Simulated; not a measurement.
# HgSe: crystal structure

HgSe in the hexagonal space group P6₃mc, with a = 4.426 Å and c = 7.239 Å. This is the relaxed structure, by PBE.

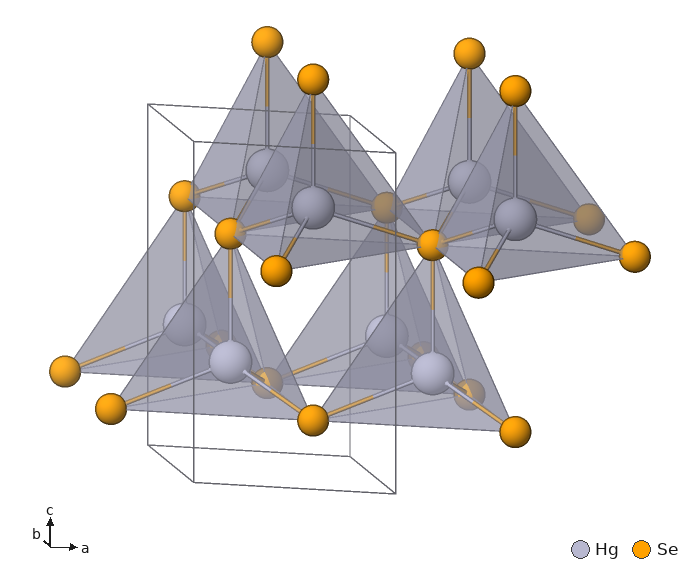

The Hg atoms sit inside the shaded polyhedra. The frame is the conventional cell. Atoms beyond the cell are drawn where they complete the neighbours of those inside.

Around each Hg lie four Se, at the corners of a tetrahedron, 2.71–2.72 Å away. The HgSe₄ tetrahedra share corners with one another. Each Se is bound to four Hg. The bonds link all atoms into one three-dimensional net.

With 2 formula units in a cell of 122.8 Å³ the density is 7.56 g/cm³. The structure was constructed for the calculation and doesn't come from an experiment.

Measured cost: 56 s on 4 threads of Arm Neoverse V2, shared host (cell relaxation, PBE, HgSe, 4 atoms, k-mesh 12×12×6, cutoff 420 eV).
